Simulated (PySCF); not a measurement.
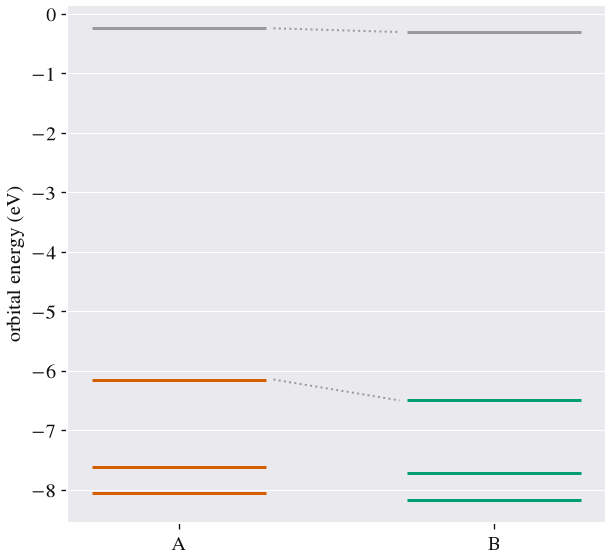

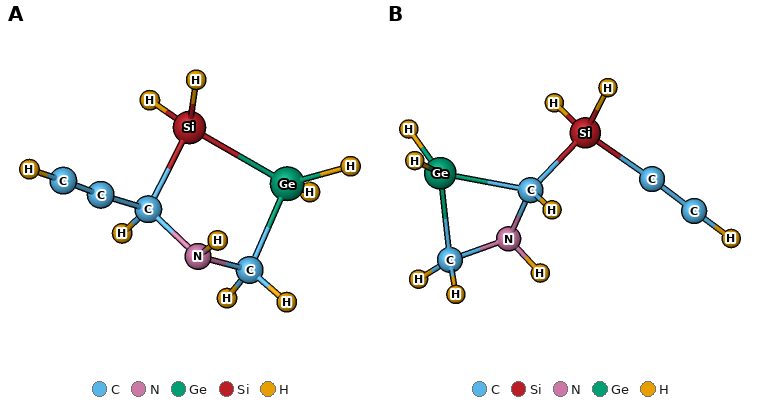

Related molecules: A is C₄H₉GeNSi, SMILES C#C[C@@H]1N[CH2][GeH2][SiH2]1, singlet; B is C₄H₉GeNSi, SMILES C#C[SiH2][C@@H]1N[CH2][GeH2]1, singlet. Frontier orbital energies, PBE0/def2-SVPD in PySCF, at a GFN2-xTB geometry (no frequency check); drawn are at most three filled levels and, in grey, the LUMO with any level within 0.03 eV of it; dotted lines join the HOMOs and the LUMOs.

Q: What does the change do to the frontier levels?

A: From A to B the HOMO falls by 0.35 eV and the LUMO falls by 0.06 eV, so the separation goes from 5.90 to 6.19 eV.

Limits of at least one run: one conformer of a flexible molecule; the tight-binding geometry is rougher than a DFT one and adds to the error.

Timing: of two timed runs behind this (TDDFT PBE0/def2-SVPD; inputs of 16 atoms), the shorter took 50 s of wall time and the longer 52 s, on one thread of Arm Neoverse V2. The hosts were shared with other jobs.
